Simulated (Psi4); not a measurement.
**Run report: ZnNH3, excited-state calculation**

ZnNH3, SMILES [NH2][ZnH], computed with TDDFT (PBE0)/cc-pVQZ, RKS (Psi4 1.11).

The geometry comes from this level: PBE0-D4/def2-TZVP.

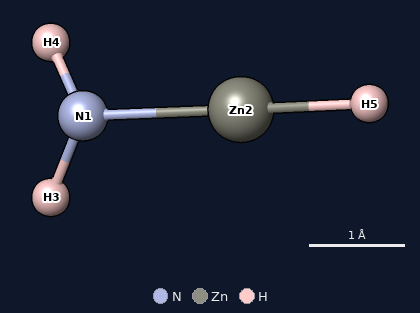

Figure 1. The structure (ball-and-stick view, seen at a tilt; atoms are numbered from 1 in the order of the input). Sticks mark near contacts. Bond lengths as drawn: H–N 1.01 Å, H–Zn 1.52 Å and N–Zn 1.82 Å.

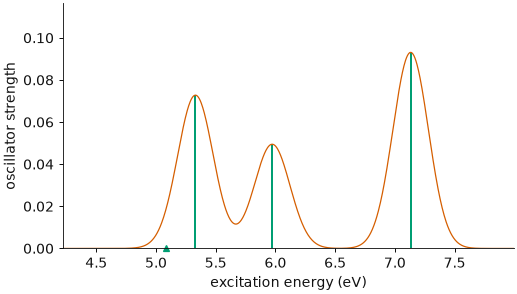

Figure 2. Computed excitations as sticks (degenerate states added up, dark ones marked on the axis), with a Gaussian envelope of 0.35 eV full width at half maximum, scaled to the tallest. Of the 4 states the lowest lies at 5.08 eV (f = 0.000); the strongest line is at 7.13 eV, or 174 nm (f = 0.093).

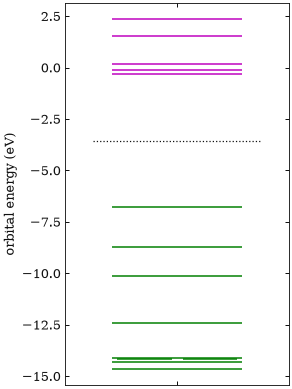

Figure 3. Orbital energies near the frontier; the dotted line parts filled from empty levels, and levels within 0.02 eV of each other stand side by side. Highest filled −6.78 eV, lowest empty −0.32 eV, 6.46 eV apart.

The input and output of the run follow.

**Input (h3nzn.inp)**
```python
memory 1600 mb

molecule {
  0 1
  N     -0.27212056    -1.57565364    -0.12396603
  Zn     0.65176654     1.73023324    -0.18405932
  H     -1.97684250    -2.09967470    -0.79859826
  H      0.13832795    -2.65071884     1.39650761
  H      1.55335487     4.45691906    -0.36830762
  units bohr
  symmetry c1
}

set basis cc-pVQZ
set puream true
set scf_type df
set dft_radial_points 99
set dft_spherical_points 590
set save_jk true

from psi4.driver.procrouting.response.scf_response import tdscf_excitations
e, wfn = energy("pbe0", return_wfn=True)
states = tdscf_excitations(wfn, states=4, tda=False)
```

Command:
```bash
psi4 h3nzn.inp h3nzn.out -n 1
```

**The program's output**
```
Psi4 1.11 release

   => Loading Basis Set <=

    Name: CC-PVQZ
    Role: ORBITAL
    Keyword: BASIS

         ---------------------------------------------------------
                                   SCF
                              RKS Reference
                        1 Threads,   1525 MiB Core
         ---------------------------------------------------------

  ==> Geometry <==

    Molecular point group: c1
    Full point group: C1

    Geometry (in Bohr), charge = 0, multiplicity = 1:

       Center              X                  Y                   Z               Mass
    ------------   -----------------  -----------------  -----------------  -----------------
         N           -0.736188740679    -2.665787759610     0.039966379761    14.003074004430
         ZN           0.187698359321     0.640099120390    -0.020126910239    63.929142010000
         H           -2.440910680679    -3.189808819610    -0.634665850239     1.007825032230
         H           -0.325740230679    -3.740852959610     1.560440019761     1.007825032230
         H            1.089286689321     3.366784940390    -0.204375210239     1.007825032230

  Running in c1 symmetry.

  Rotational constants: A =     11.17556  B =      0.34059  C =      0.33253 [cm^-1]
  Rotational constants: A = 335034.87503  B =  10210.64496  C =   9968.99617 [MHz]
  Nuclear repulsion =   93.442171565414753

  Charge       = 0
  Multiplicity = 1
  Electrons    = 40
  Nalpha       = 20
  Nbeta        = 20

  ==> Algorithm <==

  SCF Algorithm Type is DF.
  DIIS enabled.
  MOM disabled.
  Fractional occupation disabled.
  Guess Type is SAD.
  Energy threshold   = 1.00e-06
  Density threshold  = 1.00e-06
  Integral threshold = 1.00e-12

  ==> Primary Basis <==

  Basis Set: CC-PVQZ
    Blend: CC-PVQZ
    Number of shells: 71
    Number of basis functions: 249
    Number of Cartesian functions: 315
    Spherical Harmonics?: true
    Max angular momentum: 5

  ==> DFT Potential <==

   => LibXC <=

    Version 7.1.2

   => Composite Functional: PBE0 <=

    PBE0 Hyb-GGA Exchange-Correlation Functional

    Deriv               =              1
    GGA                 =           TRUE
    Meta                =          FALSE

    Exchange Hybrid     =           TRUE
    MP2 Hybrid          =          FALSE

   => Exchange Functionals <=

    0.7500   Perdew, Burke & Ernzerhof

   => Exact (HF) Exchange <=

    0.2500               HF

   => Correlation Functionals <=

    1.0000   Perdew, Burke & Ernzerhof

   => LibXC Density Thresholds  <==

    XC_HYB_GGA_XC_PBEH:  1.00E-15

   => Molecular Quadrature <=

    Radial Scheme          =       TREUTLER
    Pruning Scheme         =           NONE
    Nuclear Scheme         =       TREUTLER

    Blocking Scheme        =         OCTREE
    BS radius alpha        =              1
    Pruning alpha          =              1
    Radial Points          =             99
    Spherical Points       =            590
    Total Points           =         280786
    Total Blocks           =           2056
    Max Points             =            256
    Max Functions          =            248
    Weights Tolerance      =       1.00E-15

   => Loading Basis Set <=

    Name: (CC-PVQZ AUX)
    Role: JKFIT
    Keyword: DF_BASIS_SCF

  ==> Integral Setup <==

  DFHelper Memory: AOs need 0.253 GiB; user supplied 0.253 GiB.
  SCF_SUBTYPE=INCORE selected. In-core MEM_DF algorithm will be used.
  Using in-core AOs.

  ==> MemDFJK: Density-Fitted J/K Matrices <==

    J tasked:                   Yes
    K tasked:                   Yes
    wK tasked:                   No
    Memory [MiB]:               259
    Algorithm:                 Core
    Schwarz Cutoff:           1E-12
    Mask sparsity (%):       3.7128
    Fitting Condition:        1E-10

   => Auxiliary Basis Set <=

  Basis Set: (CC-PVQZ AUX)
    Blend: CC-PVQZ-JKFIT + DEF2-UNIVERSAL-JKFIT
    Number of shells: 125
    Number of basis functions: 523
    Number of Cartesian functions: 717
    Spherical Harmonics?: true
    Max angular momentum: 6

  Cached 50.0% of DFT collocation blocks in 0.705 [GiB].

  Minimum eigenvalue in the overlap matrix is 2.1665231312E-04.
  Reciprocal condition number of the overlap matrix is 2.8969136211E-05.
    Using symmetric orthogonalization.

  ==> Pre-Iterations <==

  SCF Guess: Superposition of Atomic Densities via on-the-fly atomic UHF (no occupation information).

   -------------------------
    Irrep   Nso     Nmo
   -------------------------
     A        249     249
   -------------------------
    Total     249     249
   -------------------------

  ==> Iterations <==

                           Total Energy        Delta E     RMS |[F,P]|

   @DF-RKS iter SAD: -1832.52421060493680   -1.83252e+03   0.00000e+00
   @DF-RKS iter   1: -1832.91445674480474   -3.90246e-01   1.84064e-02 ADIIS/DIIS
   @DF-RKS iter   2: -1786.13894789046822    4.67755e+01   3.90958e-02 ADIIS/DIIS
   @DF-RKS iter   3: -1834.51676621599950   -4.83778e+01   6.62188e-03 ADIIS/DIIS
   @DF-RKS iter   4: -1834.98291105428825   -4.66145e-01   5.45769e-03 ADIIS/DIIS
   @DF-RKS iter   5: -1835.65716437392894   -6.74253e-01   1.34971e-03 ADIIS/DIIS
   @DF-RKS iter   6: -1835.70082921447306   -4.36648e-02   2.58628e-04 ADIIS/DIIS
   @DF-RKS iter   7: -1835.70240731741228   -1.57810e-03   6.34922e-05 DIIS
   @DF-RKS iter   8: -1835.70245366320273   -4.63458e-05   7.02660e-06 DIIS
   @DF-RKS iter   9: -1835.70245470282134   -1.03962e-06   2.18525e-06 DIIS
   @DF-RKS iter  10: -1835.70245477622780   -7.34065e-08   5.50479e-07 DIIS
  Energy and wave function converged.

  ==> Post-Iterations <==

   Electrons on quadrature grid:
      Ntotal   =   39.9999999769 ; deviation = -2.305e-08

    Orbital Energies [Eh]
    ---------------------

    Doubly Occupied:

       1A   -347.593591     2A    -42.333732     3A    -37.274682
       4A    -37.273868     5A    -37.271410     6A    -14.338765
       7A     -4.889525     8A     -3.266674     9A     -3.264675
      10A     -3.259645    11A     -0.830096    12A     -0.538030
      13A     -0.526079    14A     -0.520567    15A     -0.520532
      16A     -0.517943    17A     -0.456690    18A     -0.372573
      19A     -0.320394    20A     -0.248980

    Virtual:

      21A     -0.011690    22A     -0.003804    23A      0.005618
      24A      0.057271    25A      0.086075    26A      0.098550
      27A      0.129222    28A      0.138342    29A      0.149617
      30A      0.259631    31A      0.280376    32A      0.287857
      33A      0.312631    34A      0.344834    35A      0.354795
      36A      0.394122    37A      0.410647    38A      0.427418
      39A      0.440129    40A      0.451293    41A      0.474718
      42A      0.554959    43A      0.574334    44A      0.603925
      45A      0.618046    46A      0.650318    47A      0.698071
      48A      0.802794    49A      0.812824    50A      0.820815
      51A      0.840655    52A      0.899245    53A      0.942420
      54A      0.959316    55A      1.047016    56A      1.087224
      57A      1.110032    58A      1.116367    59A      1.130614
      60A      1.301403    61A      1.393437    62A      1.400744
      63A      1.409615    64A      1.460270    65A      1.517972
      66A      1.549369    67A      1.620731    68A      1.765545
      69A      1.868226    70A      1.874930    71A      1.895644
      72A      1.957005    73A      1.986143    74A      2.010687
      75A      2.046419    76A      2.105581    77A      2.169632
      78A      2.244151    79A      2.256205    80A      2.295841
      81A      2.345010    82A      2.360388    83A      2.376316
      84A      2.415571    85A      2.440769    86A      2.453343
      87A      2.463604    88A      2.474693    89A      2.474820
      90A      2.510091    91A      2.517741    92A      2.550786
      93A      2.632754    94A      2.648786    95A      2.694075
      96A      2.725147    97A      2.752754    98A      2.801004
      99A      2.875682   100A      2.895092   101A      2.921110
     102A      2.948373   103A      2.982606   104A      3.017177
     105A      3.071811   106A      3.168809   107A      3.334958
     108A      3.425262   109A      3.468555   110A      3.649042
     111A      3.687762   112A      3.795834   113A      3.849075
     114A      3.873899   115A      3.972749   116A      4.063297
     117A      4.155895   118A      4.371631   119A      4.446365
     120A      4.645141   121A      4.647988   122A      4.866259
     123A      4.955527   124A      5.099010   125A      5.762674
     126A      5.784378   127A      5.813223   128A      5.813225
     129A      5.834942   130A      5.835056   131A      5.887411
     132A      5.935914   133A      6.050389   134A      6.079595
     135A      6.120415   136A      6.270956   137A      6.352663
     138A      6.589638   139A      6.598430   140A      6.744545
     141A      6.774329   142A      6.859449   143A      6.990774
     144A      7.058804   145A      7.197630   146A      7.257762
     147A      7.326664   148A      7.338300   149A      7.425934
     150A      7.451017   151A      7.531938   152A      7.610525
     153A      7.610973   154A      7.693375   155A      7.717716
     156A      7.817446   157A      7.845908   158A      7.857705
     159A      7.872922   160A      7.887274   161A      7.933797
     162A      7.970021   163A      7.975442   164A      8.040096
     165A      8.056520   166A      8.084659   167A      8.097828
     168A      8.118850   169A      8.130834   170A      8.150618
     171A      8.167375   172A      8.190767   173A      8.219280
     174A      8.284568   175A      8.298122   176A      8.366087
     177A      8.399050   178A      8.462091   179A      8.480108
     180A      8.480926   181A      8.481261   182A      8.488134
     183A      8.497189   184A      8.514071   185A      8.584676
     186A      8.631676   187A      8.664639   188A      8.754407
     189A      8.884702   190A      8.903444   191A      9.006918
     192A      9.034544   193A      9.069447   194A      9.083007
     195A      9.104412   196A      9.176055   197A      9.218412
     198A      9.420548   199A      9.441546   200A      9.503219
     201A      9.604607   202A      9.737227   203A      9.779865
     204A     10.053180   205A     10.061064   206A     10.195298
     207A     11.238804   208A     11.483992   209A     11.592006
     210A     11.699404   211A     11.727825   212A     11.782485
     213A     12.188479   214A     12.929496   215A     13.275138
     216A     14.112219   217A     14.702698   218A     14.703101
     219A     15.018208   220A     15.126190   221A     16.225109
     222A     23.118217   223A     23.118219   224A     23.122287
     225A     23.122289   226A     23.124878   227A     23.124910
     228A     23.127935   229A     23.127979   230A     23.138436
     231A     23.140079   232A     23.153613   233A     25.519153
     234A     25.519330   235A     25.570539   236A     25.571566
     237A     25.829012   238A     25.854204   239A     26.195423
     240A     28.871303   241A     28.871305   242A     28.876856
     243A     28.876899   244A     28.891927   245A     28.892615
     246A     28.984186   247A     28.995000   248A     29.170918
     249A     32.693064

    Final Occupation by Irrep:
              A
    DOCC [    20 ]
    NA   [    20 ]
    NB   [    20 ]

  @DF-RKS Final Energy: -1835.70245477622780

   => Energetics <=

    Nuclear Repulsion Energy =             93.4421715654147533
    One-Electron Energy =               -2745.2838690380967819
    Two-Electron Energy =                 875.7055862704568199
    DFT Exchange-Correlation Energy =     -59.5663435740027793
    Empirical Dispersion Energy =           0.0000000000000000
    VV10 Nonlocal Energy =                  0.0000000000000000
    Total Energy =                      -1835.7024547762277962

Computation Completed

Properties will be evaluated at   0.000000,   0.000000,   0.000000 [a0]

Properties computed using the SCF density matrix

 Multipole Moments:

 ------------------------------------------------------------------------------------
     Multipole            Electronic (a.u.)      Nuclear  (a.u.)        Total (a.u.)
 ------------------------------------------------------------------------------------

 L = 1.  Multiply by 2.5417464519 to convert [e a0] to [Debye]
 Dipole X            :          0.9430413           -1.1997346           -0.2566933
 Dipole Y            :          2.9095555           -3.0214175           -0.1118621
 Dipole Z            :         -0.1780044            0.3973563            0.2193519
 Magnitude           :                                                    0.3556963

 ------------------------------------------------------------------------------------

	total time  =         62 seconds =       1.03 minutes

******************************************************************************************
**********                               WARNING                                **********
**********       The names of excited state variables changed between 1.5       **********
**********     and 1.6. For a quick solution, remove the symmetry specifier     **********
**********   from the variable name. For full details, see 'Notes on Psivars'   **********
**********                        in the documentation.                         **********
******************************************************************************************

         ---------------------------------------------------------
                         TDSCF excitation energies
         ---------------------------------------------------------

  ==> Options <==

     Residual threshold  : 1.0000e-04
     Initial guess       : denominators
     Reference           : RHF
     Solver type         : RPA (Hamiltonian)

  ==> Requested Excitations <==

      4 singlet states with A symmetry

  ==> Seeking the lowest 4 singlet states with A symmetry

                        Generalized Hamiltonian Solver

  ==> Options <==

    Max number of iterations        = 60
    Eigenvector tolerance           = 1.0000e-04
    Max number of expansion vectors = 800

  => Iterations <=
                              Max[D[value]]     Max[|R|]   # vectors
  HamiltonianSolver iter   1:   2.65681e-01  2.42275e-01     16
  HamiltonianSolver iter   2:   1.49431e-02  8.09355e-02     24
  HamiltonianSolver iter   3:   7.32088e-04  2.67225e-02     32
  HamiltonianSolver iter   4:   6.22711e-05  6.67825e-03     40
  HamiltonianSolver iter   5:   3.55914e-06  1.59243e-03     48
  HamiltonianSolver iter   6:   1.84541e-07  3.85665e-04     56
  HamiltonianSolver iter   7:   9.33921e-09  9.56896e-05     62      Converged

******************************************************************************************
**********                               WARNING                                **********
**********  Length-gauge rotatory strengths are **NOT** gauge-origin invariant  **********
******************************************************************************************

                                    Excitation Energy         Total Energy        Oscillator Strength             Rotatory Strength
     #   Sym: GS->ES (Trans)        au              eV              au          au (length)    au (velocity)    au (length)    au (velocity)
    ---- -------------------- --------------- --------------- --------------- --------------- --------------- --------------- ---------------
     1        A->A (1 A)       0.18683         5.08382        -1835.51563      0.0003          0.0003          0.0000          0.0000
     2        A->A (1 A)       0.19590         5.33061        -1835.50656      0.0727          0.0985         -0.0000         -0.0001
     3        A->A (1 A)       0.21950         5.97286        -1835.48296      0.0495          0.0320         -0.0000         -0.0000
     4        A->A (1 A)       0.26211         7.13229        -1835.44035      0.0931          0.0918         -0.0000          0.0000

Contributing excitations and de-excitations
Only contributions with abs(coeff) > 1.00e-01 will be printed:

Excited State    1 (1 A):   0.18683 au   243.88 nm f = 0.0003
  Sums of squares: Xssq =  1.000081e+00; Yssq =  8.061859e-05; Xssq - Yssq =  1.000000e+00
     20a  ->  21a     0.996168 (99.235%)

Excited State    2 (1 A):   0.19590 au   232.59 nm f = 0.0727
  Sums of squares: Xssq =  1.001133e+00; Yssq =  1.132579e-03; Xssq - Yssq =  1.000000e+00
     20a  ->  22a     0.864417 (74.722%)
     20a  ->  23a     0.492154 (24.222%)

Excited State    3 (1 A):   0.21950 au   207.58 nm f = 0.0495
  Sums of squares: Xssq =  1.004480e+00; Yssq =  4.480038e-03; Xssq - Yssq =  1.000000e+00
     20a  ->  22a     0.477759 (22.825%)
     20a  ->  23a    -0.859401 (73.857%)

Excited State    4 (1 A):   0.26211 au   173.84 nm f = 0.0931
  Sums of squares: Xssq =  1.001256e+00; Yssq =  1.255570e-03; Xssq - Yssq =  1.000000e+00
     18a  ->  21a    -0.133543 ( 1.783%)
     19a  ->  21a    -0.988278 (97.669%)

******************************************************************************************
**********                               WARNING                                **********
**********       The names of excited state variables changed between 1.5       **********
**********     and 1.6. For a quick solution, remove the symmetry specifier     **********
**********   from the variable name. For full details, see 'Notes on Psivars'   **********
**********                        in the documentation.                         **********
******************************************************************************************

    Psi4 run time: 0:03:03.02
```

**Results in brief**

- outcome: converged
- total energy: −1835.702455 hartree
- basis functions: 249
- HOMO: −6.78 eV
- LUMO: −0.32 eV
- dipole moment: 0.90 D
- lowest excitation: 5.08 eV
- hardware: 1 thread of Intel Xeon (Emerald Rapids), 16 GiB of memory available, shared host
- wall time: 3.1 min
- peak memory: 2 GiB
